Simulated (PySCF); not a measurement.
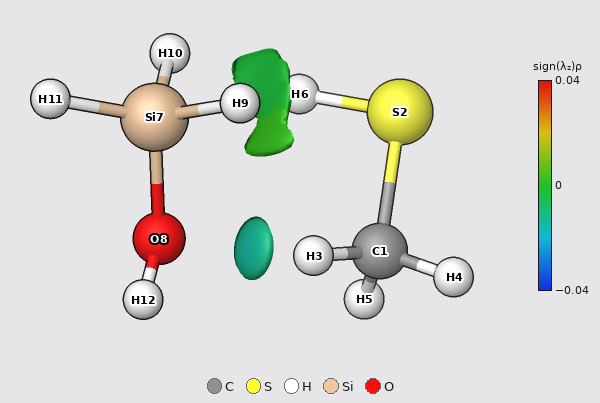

CH$_{8}$OSSi, SMILES `CS.[SiH3]O`. Non-covalent interaction surfaces between the fragments (reduced density gradient s = 0.6, coloured by sign(λ₂)ρ in a.u.; trimmed to the region between the fragments where ρ is under 0.06 a.u.). Fragment A: H4CS (atoms 1–6); fragment B: SiH4O.

Method: r2SCAN/def2-SVP; geometry: GFN2-xTB; program: PySCF. GFN2-xTB bond lengths at metals and heavier atoms can be off by up to 0.1 Å and shapes distorted, which carries into these values.

Cartesian coordinates (Å):

```
C1      -1.7076    1.1218    0.1741
S2      -2.2168   -0.6162   -0.0176
H3      -0.6270    1.1858    0.1093
H4      -2.0477    1.4362    1.1554
H5      -2.1814    1.7258   -0.5941
H6      -1.5634   -0.8263   -1.1573
Si7      2.1366   -0.5221    0.1034
O8       1.6642    0.9913   -0.2839
H9       2.0446   -0.7106    1.5506
H10      1.1730   -1.3185   -0.6392
H11      3.5142   -0.7399   -0.3372
H12      2.1755    1.7538   -0.0277
```

Which interactions hold the two fragments together?

Bond critical points between the fragments: H3···O8, weak C–H hydrogen bond, 2.33 Å, ρ = 0.013 a.u.; S2···H10, 3.52 Å, ρ = 0.003 a.u. All are weak and appear green, as weak hydrogen bonds do. Several contacts close a ring, whose ring point adds a part with positive λ₂ between them. The pose is a local one from a semi-empirical search, not shown to be the most stable.

How strongly are they bound?

The counterpoise-corrected interaction energy of the frozen fragments is −1.2 kcal/mol without dispersion correction and −1.9 kcal/mol with D3(BJ). The pair geometry is semi-empirical, not a minimum at this level.

Cost of the run: 23 s on 1 thread of AMD EPYC 9B45 (Zen 5) (shared host), peak memory 0.49 GiB.
